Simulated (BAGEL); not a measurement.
**One shape, several levels: CH3BrOSi (SMILES CO[Si]Br)**

Aim: a comparison of 3 runs (HF/STO-3G, HF/6-31G*, RI-MP2/6-31G*) of CH3BrOSi. 

The results are computed with BAGEL 1.2.2.

38 further runs of the same task are left out: 6 that didn't finish, 32 set aside as unsound or not needed.

## (1) The molecule

The species is CH3BrOSi (7 atoms), meant as a singlet with charge 0. As SMILES, `CO[Si]Br`. One bond was lengthened or shortened from a relaxed shape.

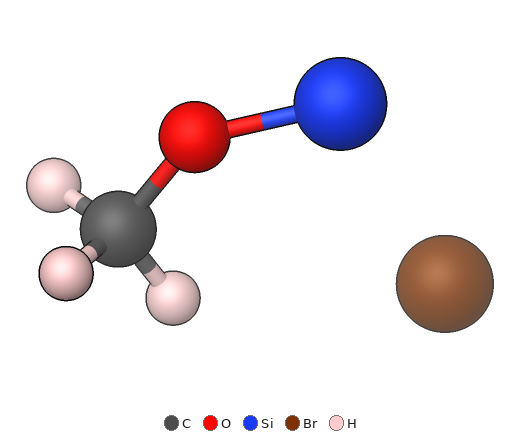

Viewed from a chosen angle; carbon dark grey, oxygen red, silicon blue, bromine brown, hydrogen pink.

## (2) A single-point energy at HF/STO-3G (density fitting with qzvpp-jkfit) (run 1)

calc.json reads:

```json
{ "bagel" : [

{
  "title" : "molecule",
  "basis" : "sto-3g",
  "df_basis" : "qzvpp-jkfit",
  "angstrom" : true,
  "geometry" : [
    { "atom" : "C", "xyz" : [    0.201248,    0.882692,   -0.441939 ] },
    { "atom" : "O", "xyz" : [    0.917548,   -0.244008,   -0.902939 ] },
    { "atom" : "Si", "xyz" : [    1.007448,   -1.830608,   -0.583739 ] },
    { "atom" : "Br", "xyz" : [   -0.753900,   -2.160200,    1.357700 ] },
    { "atom" : "H", "xyz" : [    0.913348,    1.628492,   -0.084639 ] },
    { "atom" : "H", "xyz" : [   -0.364652,    1.303492,   -1.274739 ] },
    { "atom" : "H", "xyz" : [   -0.481452,    0.610092,    0.365261 ] }
  ]
},
{ "title" : "hf" },
{ "title" : "print", "file" : "orbitals.molden", "orbitals" : true }

]}
```

The run is started by

```console
$ BAGEL_NUM_THREADS=1 BAGEL calc.json > calc.out
```

Standard output:

```text
* using 1 threads per process

  ===============================================================
  ===============================================================

  *** Geometry ***

  { "atom" : "C", "xyz" : [      0.380304,      1.668046,     -0.835144 ] },
  { "atom" : "O", "xyz" : [      1.733914,     -0.461108,     -1.706307 ] },
  { "atom" : "Si", "xyz" : [      1.903801,     -3.459348,     -1.103107 ] },
  { "atom" : "Br", "xyz" : [     -1.424665,     -4.082186,      2.565681 ] },
  { "atom" : "H", "xyz" : [      1.725978,      3.077404,     -0.159945 ] },
  { "atom" : "H", "xyz" : [     -0.689092,      2.463243,     -2.408908 ] },
  { "atom" : "H", "xyz" : [     -0.909812,      1.152907,      0.690243 ] },

  Number of auxiliary basis functions:      600

  Since a DF basis is specified, we compute 2- and 3-index integrals:
    o Being stored without compression. Storage requirement is 0.008 GB

  Number of basis functions:       40
  Number of electrons      :       66

    * METHOD: MOLECULE                             0.25

  *** RHF ***

  === Nuclear Repulsion ===
   279.5094244276

      * DIIS with orbital gradients will be used.

  === RHF iteration (sto-3g) ===
      0      -2943.18060109          0.01095785           0.05
      1      -2943.26239633          0.00467714           0.05
      2      -2943.27193915          0.00100999           0.05
      3      -2943.27269846          0.00025922           0.05
      4      -2943.27279226          0.00006616           0.05
      5      -2943.27279877          0.00001801           0.05
      6      -2943.27279928          0.00000458           0.05
      7      -2943.27279930          0.00000147           0.05
      8      -2943.27279931          0.00000042           0.05
      9      -2943.27279931          0.00000019           0.05
     10      -2943.27279931          0.00000006           0.05
     11      -2943.27279931          0.00000001           0.05
     12      -2943.27279931          0.00000000           0.05
    * SCF iteration converged.

    * Permanent dipole moment:
           (   -1.034479,    -0.721178,     1.277470) a.u.

    * METHOD: HF                                   0.83

    * METHOD: PRINT                                0.00

  ===============================================================
```

It took 1.2 s on 1 thread of Arm Neoverse V2, shared host.

## (3) The energy at HF/6-31G(d) (density fitting with qzvpp-jkfit, spherical functions) (run 2)

hf.json reads:

```json
{ "bagel": [

{
  "title": "molecule",
  "basis": "6-31gs.json",
  "df_basis": "qzvpp-jkfit",
  "angstrom": "true",
  "geometry": [
    { "atom": "C", "xyz": [    0.201248,    0.882692,   -0.441939 ] },
    { "atom": "O", "xyz": [    0.917548,   -0.244008,   -0.902939 ] },
    { "atom": "Si", "xyz": [    1.007448,   -1.830608,   -0.583739 ] },
    { "atom": "Br", "xyz": [   -0.753900,   -2.160200,    1.357700 ] },
    { "atom": "H", "xyz": [    0.913348,    1.628492,   -0.084639 ] },
    { "atom": "H", "xyz": [   -0.364652,    1.303492,   -1.274739 ] },
    { "atom": "H", "xyz": [   -0.481452,    0.610092,    0.365261 ] }
  ]
},
{
  "title": "hf"
},
{
  "title": "print",
  "file": "orbitals.molden",
  "orbitals": "true"
}

]}
```

The basis set 6-31G* is read from a file made from the Basis Set Exchange's data (not shown).

The run is started by

```console
$ BAGEL_NUM_THREADS=1 BAGEL hf.json > hf.out
```

Standard output:

```text
* using 1 threads per process

  ===============================================================
  ===============================================================

  *** Geometry ***

  { "atom" : "C", "xyz" : [      0.380304,      1.668046,     -0.835144 ] },
  { "atom" : "O", "xyz" : [      1.733914,     -0.461108,     -1.706307 ] },
  { "atom" : "Si", "xyz" : [      1.903801,     -3.459348,     -1.103107 ] },
  { "atom" : "Br", "xyz" : [     -1.424665,     -4.082186,      2.565681 ] },
  { "atom" : "H", "xyz" : [      1.725978,      3.077404,     -0.159945 ] },
  { "atom" : "H", "xyz" : [     -0.689092,      2.463243,     -2.408908 ] },
  { "atom" : "H", "xyz" : [     -0.909812,      1.152907,      0.690243 ] },

  Number of auxiliary basis functions:      600

  Since a DF basis is specified, we compute 2- and 3-index integrals:
    o Being stored without compression. Storage requirement is 0.034 GB

  Number of basis functions:       84
  Number of electrons      :       66

    * METHOD: MOLECULE                             0.35

  *** RHF ***

  === Nuclear Repulsion ===
   279.5094244276

      * DIIS with orbital gradients will be used.

  === RHF iteration (6-31gs.json) ===
      0      -2975.34760827          0.01629417           0.13
      1      -2975.45451381          0.01274929           0.13
      2      -2975.52956102          0.00129216           0.13
      3      -2975.53132285          0.00055553           0.13
      4      -2975.53157113          0.00014244           0.13
      5      -2975.53160787          0.00004803           0.13
      6      -2975.53161446          0.00001814           0.13
      7      -2975.53161540          0.00000379           0.13
      8      -2975.53161544          0.00000126           0.13
      9      -2975.53161544          0.00000044           0.13
     10      -2975.53161544          0.00000015           0.13
     11      -2975.53161544          0.00000006           0.13
     12      -2975.53161544          0.00000002           0.12
     13      -2975.53161544          0.00000001           0.13
    * SCF iteration converged.

    * Permanent dipole moment:
           (   -0.853749,    -0.987090,     1.156521) a.u.

    * METHOD: HF                                   2.09

    * METHOD: PRINT                                0.01

  ===============================================================
```

Wall time 2.6 s (1 thread of Arm Neoverse V2, shared host); peak memory 0.15 GiB.

## (4) A single-point energy at RI-MP2/6-31G(d) (density fitting with qzvpp-jkfit, spherical functions) (run 3)

job.json reads:

```json
{ "bagel": [

{
  "title": "molecule",
  "basis": "6-31gs.json",
  "df_basis": "qzvpp-jkfit",
  "angstrom": true,
  "geometry": [
    { "atom": "C", "xyz": [    0.201248,    0.882692,   -0.441939 ] },
    { "atom": "O", "xyz": [    0.917548,   -0.244008,   -0.902939 ] },
    { "atom": "Si", "xyz": [    1.007448,   -1.830608,   -0.583739 ] },
    { "atom": "Br", "xyz": [   -0.753900,   -2.160200,    1.357700 ] },
    { "atom": "H", "xyz": [    0.913348,    1.628492,   -0.084639 ] },
    { "atom": "H", "xyz": [   -0.364652,    1.303492,   -1.274739 ] },
    { "atom": "H", "xyz": [   -0.481452,    0.610092,    0.365261 ] }
  ]
},
{ "title": "hf", "charge": 0 },
{ "title": "mp2", "charge": 0, "ncore": 16 }

]}
```

The basis set 6-31G* is read from a file made from the Basis Set Exchange's data (not shown).

The run is started by

```console
$ BAGEL_NUM_THREADS=1 BAGEL job.json > job.out
```

Standard output:

```text
* using 1 threads per process

  ===============================================================
  ===============================================================

  *** Geometry ***

  { "atom" : "C", "xyz" : [      0.380304,      1.668046,     -0.835144 ] },
  { "atom" : "O", "xyz" : [      1.733914,     -0.461108,     -1.706307 ] },
  { "atom" : "Si", "xyz" : [      1.903801,     -3.459348,     -1.103107 ] },
  { "atom" : "Br", "xyz" : [     -1.424665,     -4.082186,      2.565681 ] },
  { "atom" : "H", "xyz" : [      1.725978,      3.077404,     -0.159945 ] },
  { "atom" : "H", "xyz" : [     -0.689092,      2.463243,     -2.408908 ] },
  { "atom" : "H", "xyz" : [     -0.909812,      1.152907,      0.690243 ] },

  Number of auxiliary basis functions:      600

  Since a DF basis is specified, we compute 2- and 3-index integrals:
    o Being stored without compression. Storage requirement is 0.034 GB

  Number of basis functions:       84
  Number of electrons      :       66

    * METHOD: MOLECULE                             0.35

  *** RHF ***

  === Nuclear Repulsion ===
   279.5094244276

      * DIIS with orbital gradients will be used.

  === RHF iteration (6-31gs.json) ===
      0      -2975.34760827          0.01629417           0.13
      1      -2975.45451381          0.01274929           0.12
      2      -2975.52956102          0.00129216           0.13
      3      -2975.53132285          0.00055553           0.13
      4      -2975.53157113          0.00014244           0.13
      5      -2975.53160787          0.00004803           0.12
      6      -2975.53161446          0.00001814           0.13
      7      -2975.53161540          0.00000379           0.12
      8      -2975.53161544          0.00000126           0.12
      9      -2975.53161544          0.00000044           0.13
     10      -2975.53161544          0.00000015           0.13
     11      -2975.53161544          0.00000006           0.13
     12      -2975.53161544          0.00000002           0.13
     13      -2975.53161544          0.00000001           0.13
    * SCF iteration converged.

    * Permanent dipole moment:
           (   -0.853749,    -0.987090,     1.156521) a.u.

    * METHOD: HF                                   2.07

  *** RHF ***

  === Nuclear Repulsion ===
   279.5094244276

      * DIIS with orbital gradients will be used.

  === RHF iteration (6-31gs.json) ===
      0      -2975.53161544          0.00000000           0.13
    * SCF iteration converged.

    * Permanent dipole moment:
           (   -0.853749,    -0.987090,     1.156521) a.u.

  === DF-MP2 calculation ===

    * freezing 16 orbitals
    * 3-index integral transformation done
    * assembly done

      MP2 correlation energy:   -0.6285671740      0.06

      MP2 total energy:       -2976.1601826144

    * METHOD: MP2                                  0.33

  ===============================================================
```

It took 2.9 s on 1 thread of Arm Neoverse V2, shared host; peak memory 0.16 GiB.

## (5) The series

| run | level | frozen core orbitals | energy (Eh) | dipole moment (D) | HOMO energy (eV) | LUMO energy (eV) | wall time |
| --- | --- | --- | --- | --- | --- | --- | --- |
| 1 | HF/STO-3G (density fitting with qzvpp-jkfit) | – | -2943.272799 | 4.56 | -6.15 | 5.21 | 1.2 s |
| 2 | HF/6-31G* (density fitting with qzvpp-jkfit, spherical functions) | – | -2975.531615 | 4.43 | -9.89 | 0.53 | 2.6 s |
| 3 | RI-MP2/6-31G* (density fitting with qzvpp-jkfit, spherical functions) | 16 | -2976.160183 | – | – | – | 2.9 s |

## (6) Summary of results

```
                                           quantity           value
                                run 3: total energy  -2976.16018 Eh
run 3: correlation energy (16 core orbitals frozen)      -628.6 mEh
```

**Reading.** In run 1 the basis is minimal, so the values are rough. All runs together took 6.8 s, the longest 2.9 s.
